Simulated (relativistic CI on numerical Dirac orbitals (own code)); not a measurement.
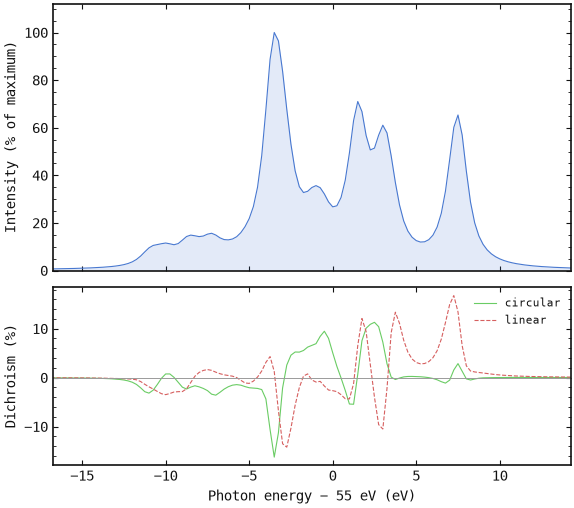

M₂,₃ X-ray absorption of Cr³⁺ (chromium, Z = 24), [Ar] 3d³, in a field of D3d symmetry with 10Dq = 20,300, Dσ = −860, Dτ = 10 cm⁻¹. Multiplet model: relativistic Dirac–Coulomb–Breit theory, one configuration a step, Slater integrals scaled by 0.8, 300 K, Voigt broadening (Lorentzian 1.2 eV, Gaussian 0.3 eV full widths), computed with a radial Dirac CI code. Dichroism is for the ground state at zero temperature, magnetised by an exchange field of 10 meV on Sz (linear: z less the mean of x and y).

> Give the peaks, the centroid and the ground-state spin.

The main maxima lie at 45.0 eV (12), 46.5 eV (15), 47.7 eV (16), 51.6 eV (100), 54.0 eV (36), 56.5 eV (71), 58.0 eV (61) and 62.5 eV (65), heights in % of the largest; the centroid is at 55.1 eV. The ground state has S = 1.50. The circular dichroism (Δm = −1 less Δm = +1) is largest at 51.5 eV, −16 % of the isotropic maximum. The magnetised ground state has ⟨Lz⟩ = 0.04 and ⟨Sz⟩ = −1.50.

Limits of the model: free-ion energies, so absolute edge positions are off by a few eV from solids; core and valence shell share one n, so the strongest features autoionise and are far broader and can lie several eV off in experiment.
